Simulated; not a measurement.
# Bridging oxygens in 82SiO₂–11Al₂O₃–4ZnO–4MgO (mol %) glass

An 82SiO₂–11Al₂O₃–4ZnO–4MgO (mol %) glass at 2.58 g/cm³. 88 atoms were held at 4000 K as a melt, then quenched to 300 K at 6 K/ps, with the pair potential of Pedone and co-workers (2006); the structure is a snapshot at 300 K.

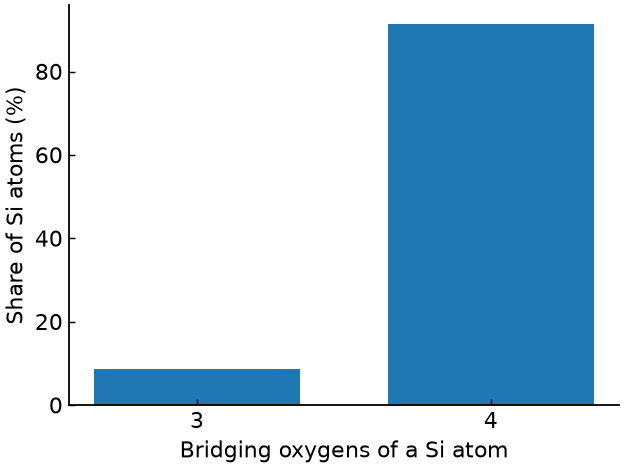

All 23 Si atoms have four oxygen neighbours. Bonds to Zn and Mg aren't counted here. An oxygen bridges where it is bound to two or more Si or Al atoms: 55 of the 57 oxygens do, 2 hang on one such atom. On average a Si atom has 3.91 bridging oxygens. Neighbouring units (each a Si or Al atom with its oxygens) share one corner each, never an edge.

Values given without a source come from calculations.

The run (SCF, PBE, MgAl6ZnSi23O57, 88 atoms, k-mesh 1×1×1, cutoff 420 eV) took 11 s on 4 threads of Intel Xeon Platinum 8375C at 2.90GHz (Ice Lake), shared host.
